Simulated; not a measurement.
# What a change does: single-point calculation on Si8C7

System: Si8C7 (defect cell, 15 atoms in the cell, total charge −2).
Method of the first run: DFT, PBEsol, PAW, plane waves.

Text and figures count atoms from 1; the logs count them from 0 in places.

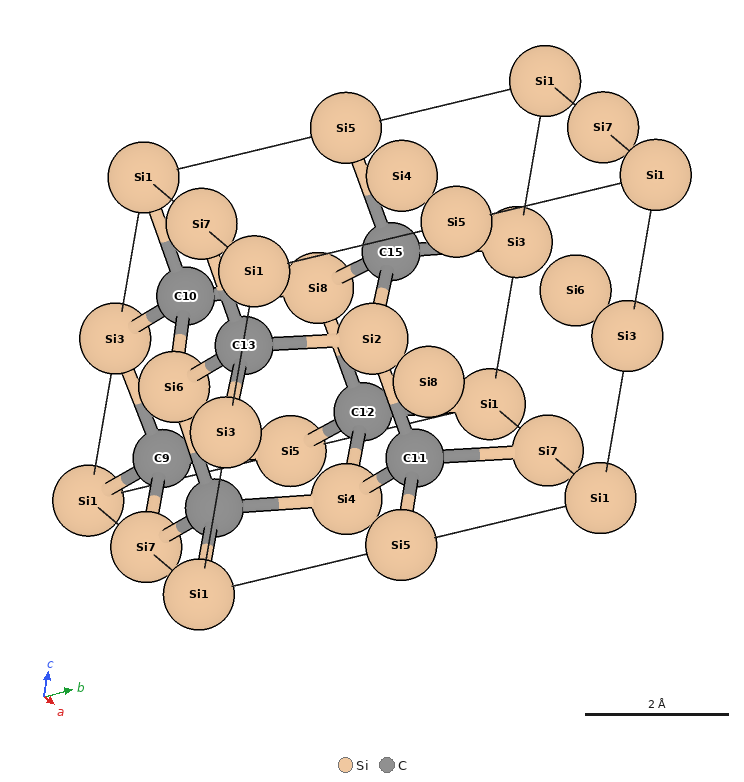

Fig. 1: The structure (ball-and-stick view of the cell of the calculation, seen slightly off an axis; atoms are numbered from 1 in the order of the input). Near neighbours in the crystal (not all of them lie inside the picture): Si has 4 C at 1.82 to 1.93 Å; Si has 3 C at 1.86 to 1.93 Å; C has 4 Si at 1.82 to 1.93 Å.

### Input, the first run
```yaml
crystal:
  lattice:
    - [0.000000, 4.356853, 4.356853]
    - [4.356853, 0.000000, 4.356853]
    - [4.356853, 4.356853, 0.000000]
  atoms:
    - { symbol: Si, position: [0.999473, 0.996830, 0.999465] }
    - { symbol: Si, position: [0.504364, 0.496820, 0.497830] }
    - { symbol: Si, position: [0.003705, 0.993379, 0.503250] }
    - { symbol: Si, position: [0.503477, 0.501018, 0.000465] }
    - { symbol: Si, position: [0.998256, 0.500772, 0.002107] }
    - { symbol: Si, position: [0.501762, 0.003934, 0.495186] }
    - { symbol: Si, position: [0.501203, 0.003004, 0.999900] }
    - { symbol: Si, position: [0.996085, 0.500202, 0.506418] }
    - { symbol: C, position: [0.124296, 0.128731, 0.126907] }
    - { symbol: C, position: [0.123693, 0.118186, 0.632450] }
    - { symbol: C, position: [0.626639, 0.620214, 0.127263] }
    - { symbol: C, position: [0.128333, 0.628670, 0.123572] }
    - { symbol: C, position: [0.623204, 0.127685, 0.621821] }
    - { symbol: C, position: [0.626437, 0.121486, 0.121745] }
    - { symbol: C, position: [0.127067, 0.630756, 0.617944] }
kpoints:
  mp_grid: { grid: [2, 2, 2], shift: [0.5, 0.5, 0.5] }
hamiltonian:
  xc: pbesol
total_charge: -2
scf:
  occupations: { method: fermi_dirac, width: 0.01 }
output:
  forces: true
  eigenvalues: true
  populations: true
  charged_corrections: { epsilon: 9.7 }
```

Launched with:
```bash
dft run in.yaml --threads 8 --pin off --max-ram 13300MiB --runs-dir r --events-out ev --progress --plain
```

Hardware: 8 threads of Intel Xeon @ 2.90GHz, 14 GiB of memory available, shared host.

### Output, shortened to warnings, some set-up lines, iterations and results (the first run)
```
Basis set: ecut = 420 eV, 3287 PW (Γ), exchange–correlation on 90×90×90 points (8 copies of the dense FFT grid, shifted against one another)
Symmetry: 1 space group operations
k-points: 4 of 8 (time reversal used)
Initial density: superposition of atomic densities (neutral atoms scaled as one to the charged cell's electrons: chi_scale 0, normalization atom), corrected by the library's trained network
[...]
SCF iter   1: F=—  HF=-6678.834561 eV  |F-HF|=—  |Δ(HF+E_count)|=         —  Δρ=4.14e-2  dr2=6.06e0  ethr=1.77e-3  ⟨swp⟩=6.8  Hψ=922  notcnv=0  defer=5
SCF iter   2: F=—  HF=-6677.251048 eV  |F-HF|=—  |Δ(HF+E_count)|=    1.58e0  Δρ=1.14e-2  dr2=4.80e-1  ethr=1.77e-3  ⟨swp⟩=3.0  Hψ=381  notcnv=0  defer=35
SCF iter   3: F=—  HF=-6677.140048 eV  |F-HF|=—  |Δ(HF+E_count)|=   1.11e-1  Δρ=5.79e-3  dr2=6.61e-2  ethr=7.75e-4  ⟨swp⟩=2.2  Hψ=275  notcnv=0  defer=31
SCF iter   4: F=—  HF=-6677.133998 eV  |F-HF|=—  |Δ(HF+E_count)|=   6.05e-3  Δρ=3.22e-3  dr2=4.58e-2  ethr=1.07e-4  ⟨swp⟩=2.0  Hψ=241  notcnv=0  defer=31
SCF iter   5: F=—  HF=-6677.127703 eV  |F-HF|=—  |Δ(HF+E_count)|=   6.30e-3  Δρ=7.92e-4  dr2=1.51e-3  ethr=7.39e-5  ⟨swp⟩=2.0  Hψ=184  notcnv=0  defer=31
SCF iter   6: F=—  HF=-6677.127548 eV  |F-HF|=—  |Δ(HF+E_count)|=   1.54e-4  Δρ=2.42e-4  dr2=9.05e-5  ethr=2.43e-6  ⟨swp⟩=2.0  Hψ=241  notcnv=0  defer=31
SCF iter   7: F=—  HF=-6677.127598 eV  |F-HF|=—  |Δ(HF+E_count)|=   4.99e-5  Δρ=5.57e-5  dr2=6.05e-6  ethr=1.46e-7  ⟨swp⟩=2.2  Hψ=294  notcnv=0  defer=31
SCF iter   8: F=—  HF=-6677.127598 eV  |F-HF|=—  |Δ(HF+E_count)|=   3.88e-7  Δρ=1.27e-5  dr2=2.99e-7  ethr=9.76e-9  ⟨swp⟩=2.5  Hψ=269  notcnv=0  defer=31
SCF iter   9: F=-6677.127598 eV  HF=-6677.127598 eV  |F-HF|=3.29e-9  |Δ(HF+E_count)|=   6.68e-9  Δρ=3.64e-6  dr2=2.41e-8  ethr=1.61e-10  ⟨swp⟩=12.5  Hψ=959  notcnv=0
SCF 1 converged in 9 iterations: F = -6677.127598 eV  dr2 = 2.41e-8
SCF converged after 9 iterations
Free energy (F): -6677.127598 eV
Harris-Foulkes:  -6677.127598 eV  (|F-HF|=3.29e-9)
Internal energy: -6677.117472 eV  (E = F + TS)
E sigma→0 (E₀):  -6677.122535 eV
Entropy (-TS):   -0.010125 eV (-0.675 meV/atom)
Fermi energy:    11.090013 eV
--- Per-component energies (eV) ---
  E_band       = 200.938403
  E_kinetic    = 1016.938321
  E_local      = -833.969462  (includes V_loc(G=0)·N_el)
  E_nonlocal   = 397.295967
  E_hartree    = 262.659024
  E_xc         = -807.146494
  E_vxc        = -836.826783  (∫ρ·V_xc dr)
  E_paw        = -4659.659456  (= ΣΔE_a)
  E_vpaw       = -67.816747  (= ΣTr[D̂ρ^β])
  E_aug_tail   = 0.000087  (compensation charges beyond the density's cutoff)
  E_ewald      = -2053.635649
  E_core_change = 0.400189  (= ΣΔE_core)
  E_smearing   = -0.010125  (= −TS)
  E_closure    = 0.000000  (closes the sum)
  E_deformation_potential = -34.694888  (in the stress; not in F)
  Σ components = -6677.127598   (vs F -6677.127598, Δ=0.00e0)
--- Forces (eV/Å), atoms counted from 1 ---
  atom   1  Si     0.81995153     0.59065385     0.57006546
  atom   2  Si     1.35090492     0.68324039     0.79666923
  atom   3  Si     0.22431744    -1.08002702     0.35740892
  atom   4  Si    -1.15954861    -0.85469999     0.91308513
  atom   5  Si    -0.48850606    -0.01543342     0.32538417
  atom   6  Si    -0.57190193     1.12582807    -1.09710116
  atom   7  Si    -0.56252858    -0.69783507    -0.87709950
  atom   8  Si     0.81098118    -0.89725151    -0.79127380
  atom   9  C     -0.38170311     0.07719357    -0.14321381
  atom  10  C     -0.15110434    -0.28024197     0.56723807
  atom  11  C      0.41737944    -0.38369798     0.50365937
  atom  12  C     -0.16551823    -0.07357670    -0.65714979
  atom  13  C     -0.28597897     0.65710102    -0.15581752
  atom  14  C      0.36477888     0.26672480     0.54221799
  atom  15  C     -0.22151042     0.88204692    -0.85406733
  max |Σ_I F_I| component: 2.49e-5 eV/Å
--- Charged-cell corrections in eV (Makov–Payne, q = -2.000 e, ε = 9.700) ---
  F (periodic)     = -6677.127598  (uncorrected; the corrections below are reported, never added to it)
  E_corr1          = +1.562188  (monopole, q²α_M/2εL)
  F Makov-Payne    = -6675.565409  (F + E_corr1; no measured alignment; for a localised charge, not one spread in a band: unchecked)
--- Löwdin populations: 15 sites ---
  site symbol       q [e]
     0     Si      3.0442
     1     Si      3.4992
     2     Si      3.0469
     3     Si      3.4187
     4     Si      3.0679
     5     Si      3.4168
     6     Si      3.0583
     7     Si      3.4547
     8      C      5.0098
     9      C      5.0040
    10      C      5.0267
    11      C      5.0053
    12      C      5.0239
[...]
```

The input of the second run differs as follows (lines with − go, lines with + come):
```diff
+basis: { ecutrho_ratio: 1 }
+  max_iter: 100
+  convergence: { dr2_threshold: 1e-04 }
-  populations: true
-  charged_corrections: { epsilon: 9.7 }
+  stress: true
```

Predict how the results change.

The free energy of the second run is 13.9 meV per atom higher, which comes mainly from the change of cutoff or grids; a solver setting shouldn't move a converged energy. The SCF takes 7 iterations against 9.

### Output, shortened to warnings, some set-up lines, iterations and results (the second run)
```
Basis set: ecut = 420 eV, 3287 PW (Γ), exchange–correlation on 64×64×64 points (8 copies of the dense FFT grid, shifted against one another)
Symmetry: 1 space group operations
k-points: 4 of 8 (time reversal used)
Initial density: superposition of atomic densities (neutral atoms scaled as one to the charged cell's electrons: chi_scale 0, normalization atom), corrected by the library's trained network
[...]
SCF iter   1: F=—  HF=-6678.641503 eV  |F-HF|=—  |Δ(HF+E_count)|=         —  Δρ=4.16e-2  dr2=6.10e0  ethr=1.77e-3  ⟨swp⟩=6.8  Hψ=921  notcnv=0  defer=5
SCF iter   2: F=—  HF=-6677.044381 eV  |F-HF|=—  |Δ(HF+E_count)|=    1.60e0  Δρ=1.14e-2  dr2=4.82e-1  ethr=1.77e-3  ⟨swp⟩=3.0  Hψ=381  notcnv=0  defer=35
SCF iter   3: F=—  HF=-6676.932673 eV  |F-HF|=—  |Δ(HF+E_count)|=   1.12e-1  Δρ=5.78e-3  dr2=6.64e-2  ethr=7.78e-4  ⟨swp⟩=2.2  Hψ=275  notcnv=0  defer=31
SCF iter   4: F=—  HF=-6676.925715 eV  |F-HF|=—  |Δ(HF+E_count)|=   6.96e-3  Δρ=3.24e-3  dr2=4.64e-2  ethr=1.07e-4  ⟨swp⟩=2.2  Hψ=255  notcnv=0  defer=31
SCF iter   5: F=—  HF=-6676.919302 eV  |F-HF|=—  |Δ(HF+E_count)|=   6.41e-3  Δρ=7.88e-4  dr2=1.49e-3  ethr=7.49e-5  ⟨swp⟩=2.0  Hψ=183  notcnv=0  defer=11
SCF iter   6: F=—  HF=-6676.919129 eV  |F-HF|=—  |Δ(HF+E_count)|=   1.73e-4  Δρ=2.40e-4  dr2=9.32e-5  ethr=2.40e-6  ⟨swp⟩=2.0  Hψ=252  notcnv=0  defer=11
SCF iter   7: F=-6676.919123 eV  HF=-6676.919127 eV  |F-HF|=4.32e-6  |Δ(HF+E_count)|=   1.82e-6  Δρ=6.10e-5  dr2=7.91e-6  ethr=1.50e-7  ⟨swp⟩=11.5  Hψ=762  notcnv=0
SCF 1 converged in 7 iterations: F = -6676.919123 eV  dr2 = 7.91e-6
SCF converged after 7 iterations
Free energy (F): -6676.919123 eV
Harris-Foulkes:  -6676.919127 eV  (|F-HF|=4.32e-6)
Internal energy: -6676.908986 eV  (E = F + TS)
E sigma→0 (E₀):  -6676.914055 eV
Entropy (-TS):   -0.010137 eV (-0.676 meV/atom)
Fermi energy:    11.094454 eV
--- Per-component energies (eV) ---
  E_band       = 201.081502
  E_kinetic    = 1016.955927
  E_local      = -833.596341  (includes V_loc(G=0)·N_el)
  E_nonlocal   = 397.092245
  E_hartree    = 262.581819
  E_xc         = -807.323380
  E_vxc        = -836.994326  (∫ρ·V_xc dr)
  E_paw        = -4659.561274  (= ΣΔE_a)
  E_vpaw       = -67.698934  (= ΣTr[D̂ρ^β])
  E_aug_tail   = 0.177480  (compensation charges beyond the density's cutoff)
  E_ewald      = -2053.635649
  E_core_change = 0.400189  (= ΣΔE_core)
  E_smearing   = -0.010137  (= −TS)
  E_closure    = -0.000000  (closes the sum)
  E_deformation_potential = -34.694888  (in the stress; not in F)
  Σ components = -6676.919123   (vs F -6676.919123, Δ=0.00e0)
--- Forces (eV/Å), atoms counted from 1 ---
  atom   1  Si     0.81636046     0.58977486     0.56534013
  atom   2  Si     1.34681151     0.68379637     0.79861752
  atom   3  Si     0.22281160    -1.07514200     0.35658792
  atom   4  Si    -1.15911951    -0.85289965     0.91650717
  atom   5  Si    -0.48528727    -0.01499165     0.32438385
  atom   6  Si    -0.57525391     1.12472151    -1.09501576
  atom   7  Si    -0.55861525    -0.69593360    -0.87484256
  atom   8  Si     0.81903373    -0.89730783    -0.79431997
  atom   9  C     -0.37677992     0.07643838    -0.14290559
  atom  10  C     -0.15050683    -0.27808933     0.55660257
  atom  11  C      0.41471486    -0.38049769     0.50117696
  atom  12  C     -0.16374964    -0.07586381    -0.65163395
  atom  13  C     -0.28652934     0.65157326    -0.15314016
  atom  14  C      0.35781713     0.26587727     0.54341409
  atom  15  C     -0.22142424     0.87879510    -0.85093905
  max |Σ_I F_I| component: 2.83e-4 eV/Å
--- Stress (GPa, compression-positive) ---
      -10.703537       0.380578       1.398863
        0.380576     -10.396773      -0.352595
        1.398861      -0.352594     -10.635543
  P = ⅓ Tr σ = -10.5786 GPa (-105.786 kbar)
settings of this run that can trade accuracy for cost: basis.ecutrho_ratio < 4. Do not mix this run's numbers with those of runs without the same settings; the input reference describes each key
```

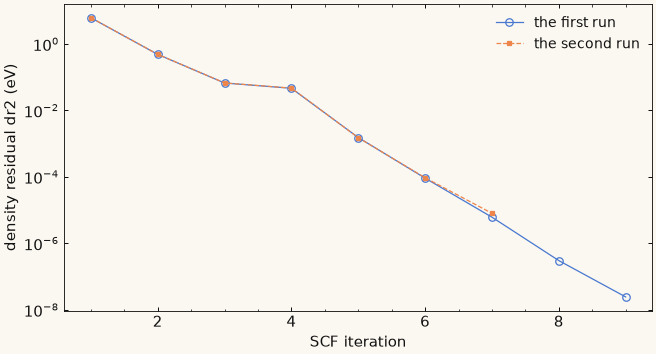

Fig. 2: Convergence of the two runs: density residual dr2 against the SCF iteration. The first run takes 9 iterations in all, and the second run takes 7.

### The two runs side by side

| quantity | the first run | the second run |
| --- | --- | --- |
| outcome | converged | converged |
| free energy per atom (eV) | −445.1418 | −445.1279 |
| largest force (eV/Å) | 1.711 | 1.709 |
| SCF iterations | 9 | 7 |
| irreducible k-points | 4 | 4 |
| plane waves at Γ | 3287 | 3287 |
| wall time (shared host) | 1 s | 0.8 s |

For both runs: The k-point mesh is coarse for a cell of this size, so the results may not be converged. For the second run: Warnings: the cutoff is below the recommended one; the SCF threshold is loose for the printed forces; the SCF threshold is looser than advised for the printed stress.
